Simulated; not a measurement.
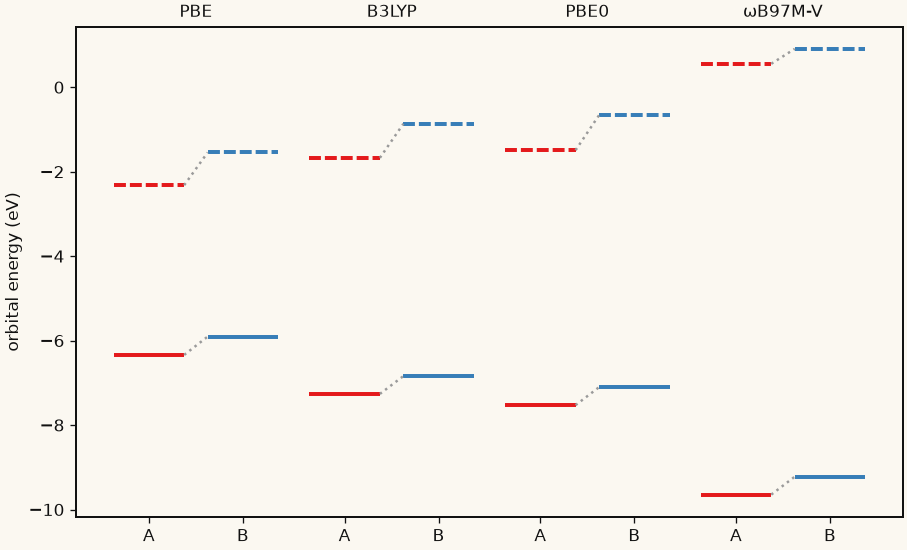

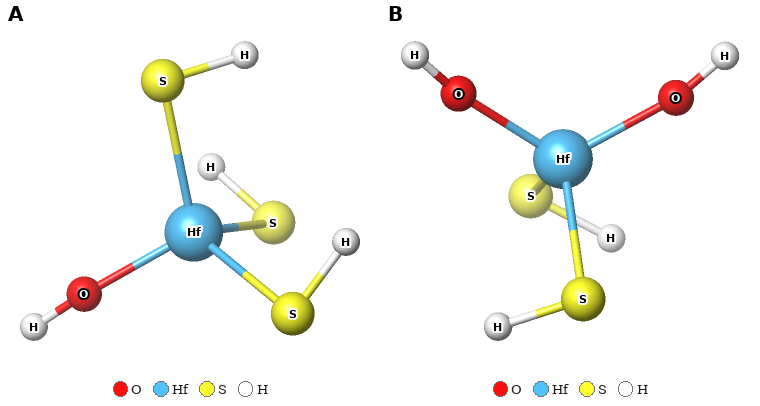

One change: A, HfH₄S₃O (SMILES [OH][Hf]([SH])([SH])[SH]), becomes B, HfH₄S₂O₂ (SMILES [OH][Hf]([OH])([SH])[SH]). SH on Hf is replaced by OH. HOMO (solid) and LUMO (dashed) computed in def2-TZVPP at PBE0-D4/def2-TZVP geometries, both minima by their frequencies, gas phase. Empty levels above zero depend strongly on the basis.

What does the change do to HOMO and LUMO?

Answer. PBE: the HOMO rises by 0.43 eV, the LUMO rises by 0.78 eV, and the separation goes from 4.02 to 4.36 eV. B3LYP: the HOMO rises by 0.42 eV, the LUMO rises by 0.81 eV, and the separation goes from 5.59 to 5.97 eV. PBE0: the HOMO rises by 0.43 eV, the LUMO rises by 0.83 eV, and the separation goes from 6.04 to 6.44 eV. ωB97M-V: the HOMO rises by 0.42 eV, the LUMO rises by 0.35 eV, and the separation goes from 10.20 to 10.13 eV.

Do the functionals agree on the effect?

Answer. They agree on the direction for both levels; the HOMO shift lies between 0.42 and 0.43 eV and the LUMO shift between 0.35 and 0.83 eV, while the separations themselves differ by up to 6.2 eV between functionals.

Caveats: core potentials past krypton; spin-orbit coupling is left out, and with Hf it can shift these values.
